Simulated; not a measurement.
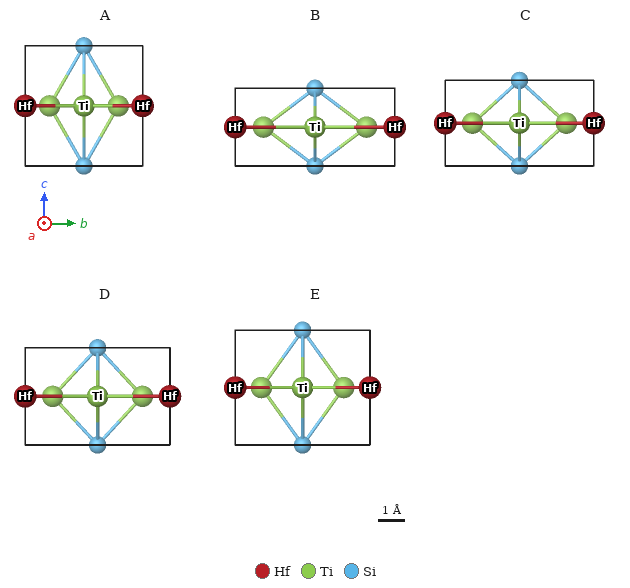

5 geometries from one relaxation of solid HfTi4Si (a generated structure, set up in P4/mmm) (coarse preliminary run), in shuffled order. Style: ball-and-stick. Shown: the cell of the calculation, along the a axis.

Computed with DFT PBE, scalar-relativistic, plane waves, PAW. Set-up: plane-wave cutoff 420 eV; k-point mesh 4 × 4 × 4; occupations gaussian; smearing width 0.1 eV; no spin polarisation; cell and atoms relaxed; force threshold 0.04 eV/Å; at most 70 steps.

**Put them in the order of the run, from the start to the converged end.**

A, E, D, C, B. They are steps 0, 3, 6, 8, 17, at +2566 meV per atom, +868 meV per atom, +430 meV per atom, +288 meV per atom relative to the last. After 15 accepted moves (17 points after the start) the energy has fallen by 2566 meV per atom. The largest force component goes from 4.3 to 0.029 eV/Å. Pressure: 64.72 GPa at the start and −0.10 GPa at the end. The SCF was repeated twice at an unchanged geometry on a basis and grid sized afresh for the cell, which shifted the energy by 156 meV per atom at most. The largest moves relative to the cell, 0.19 Å, are those of Ti atoms. Hf and Si stay in place. The volume changes by +19.4 %, with a = b 4.566 → 6.205 Å (+35.9 %), c 4.672 → 3.021 Å (−35.3 %). Near-neighbour distances that change, for instance: Ti–Ti 4.672 → 3.021 Å, Hf–Hf 4.672 → 3.021 Å, Si–Si 4.672 → 3.021 Å, Ti–Ti 2.673 → 4.009 Å. Near contacts open: Ti–Ti (1.89 → 2.83 Å). Bond angles that change, for instance: Si–Ti–Si 120.4° → 74.0°, Ti–Ti–Si 119.8° → 143.0°, Hf–Ti–Hf 135.0° → 141.0°. The space group stays P4/mmm (No. 123).

Time and hardware: the PBE cell relaxation behind this (6 atoms in its input) took 2.5 min of wall time on one thread of AMD EPYC 7R43 (Zen 3), with a peak memory of 0.5 GiB. Launch command: `dft run input.yaml --threads 1 --pin off --max-ram 2560MiB --backend cpu --events-out ev --progress --plain --runs-dir out`. The host was shared with other jobs. The program was a development build.
